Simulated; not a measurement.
**BCl2H2N···H2: density, localisation and related maps**

Input file:

```
crystal:
  periodic: [false, false, false]
  atoms:
    - { symbol: B, position_ang: [0.002594, -0.194671, 0.252555] }
    - { symbol: "N", position_ang: [0.020628, -0.275617, 1.707792] }
    - { symbol: H, position_ang: [-0.793515, -0.52332, 2.230995] }
    - { symbol: H, position_ang: [0.869945, -0.215406, 2.230316] }
    - { symbol: Cl, position_ang: [1.503608, 0.103417, -0.630849] }
    - { symbol: Cl, position_ang: [-1.506389, -0.47424, -0.624329] }
    - { symbol: H, position_ang: [-0.477002, 2.154711, 0.457087] }
    - { symbol: H, position_ang: [-0.41027, 1.878927, 1.106832] }
basis:
  gaussian: { orbitals: def2-SVP }
hamiltonian:
  xc: hf
relax:
  f_tol: 0.03
  max_steps: 50
output:
  orbitals: {}
```

Run with:

```sh
dft run input.yaml --threads 1 --pin off --max-ram 2048MiB --backend cpu --events-out ev --progress --plain --runs-dir out
```

The fields are those of the run's last geometry, not of the input's.

Method: RHF/def2-SVP.

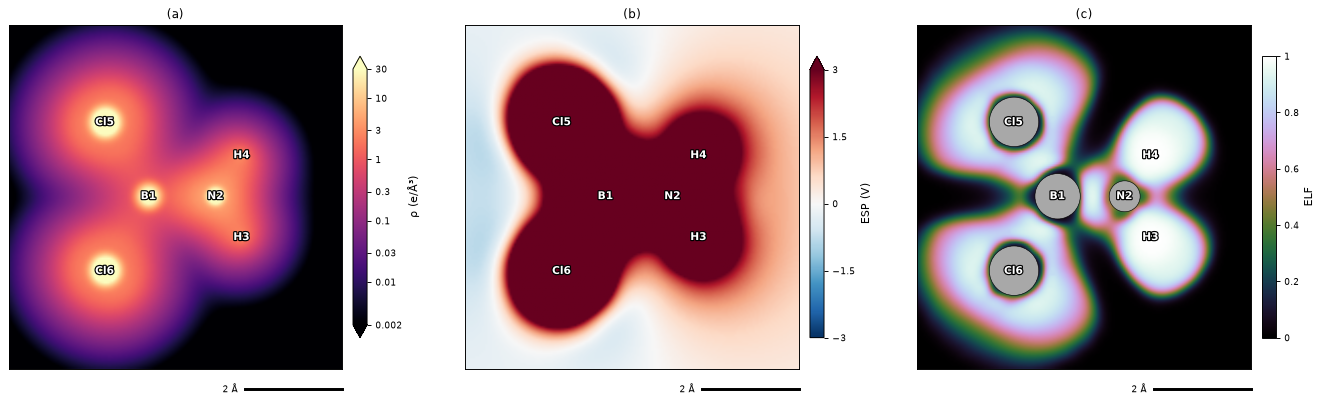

Figure 1. (a) total electron density; (b) molecular electrostatic potential; (c) electron localisation function on the plane of atoms B1, N2 and H3. Grey discs cover the atomic cores in the ELF map.

### What does the map show?

- Atoms in the plane: B, N, H and Cl.
- B–N (1.38 Å): ρ at the midpoint is about 2.1 e/Å³; the ELF peaks at about 0.95 between the atoms, as expected for a short, strongly polar bond.
- B–Cl (1.78 Å): ρ is about 1.3 e/Å³ halfway; the ELF peaks at about 0.95 between the atoms; a polar covalent bond.
- N–H (1.00 Å): ρ is about 2.9 e/Å³ halfway; the ELF climbs to about 1 towards the hydrogen, as it does in any bond to H: a covalent bond by its length.
- The ELF also peaks beside Cl6 and Cl5, away from the bonds: lone-pair regions.
- Outside the dense part of the complex the potential is most negative (−0.8 V) near Cl6.

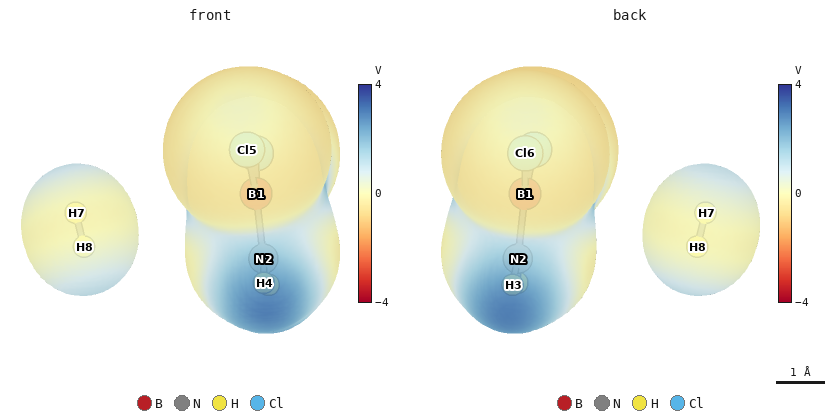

Figure 2. The electrostatic potential painted on the density surface at 0.004 e/bohr³, seen from the front and from behind; the colour scale runs from red (negative) to blue (positive).

### Which sites attract a positive test charge, and which a negative one?

A positive charge is drawn to the negative regions and a negative charge to the positive ones. The most negative region (about −0.8 V) lies over Cl5 and Cl6, the most positive (about +2.9 V) over H3 and H4. Cl5 shows a σ-hole: about +0.2 V at the tip opposite its bond, against about −0.5 V on its flanks. Cl6 shows a σ-hole: about +0.2 V at the tip opposite its bond, against about −0.5 V on its flanks.

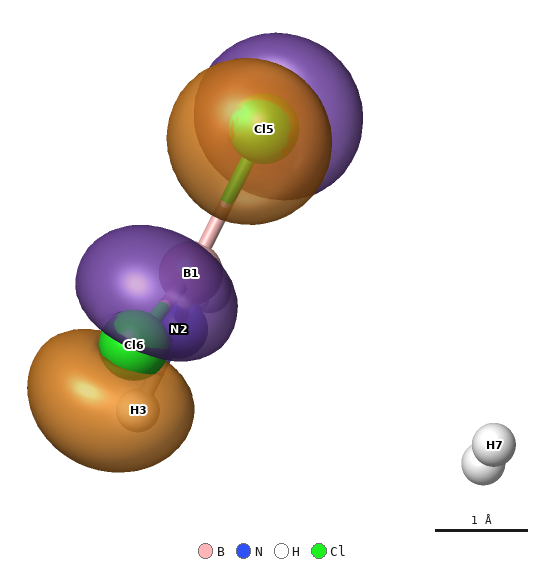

Figure 3. The HOMO−1 at ±0.15 Å⁻³ᐟ² (orange and purple are the two phases), seen at an oblique angle.

### What is the character of this orbital?

Its weight (Hirshfeld) is mainly on Cl5 (about 45 %) and Cl6 (about 45 %); largely a combination of lone pairs on Cl5 and Cl6. Its energy is −11.98 eV.

The run behind this (8 atoms in its input) took 17 s of wall time on one thread of Arm Neoverse V2, with a peak memory of 0.15 GiB. The host was shared, so the time is rough. The program was a development build.
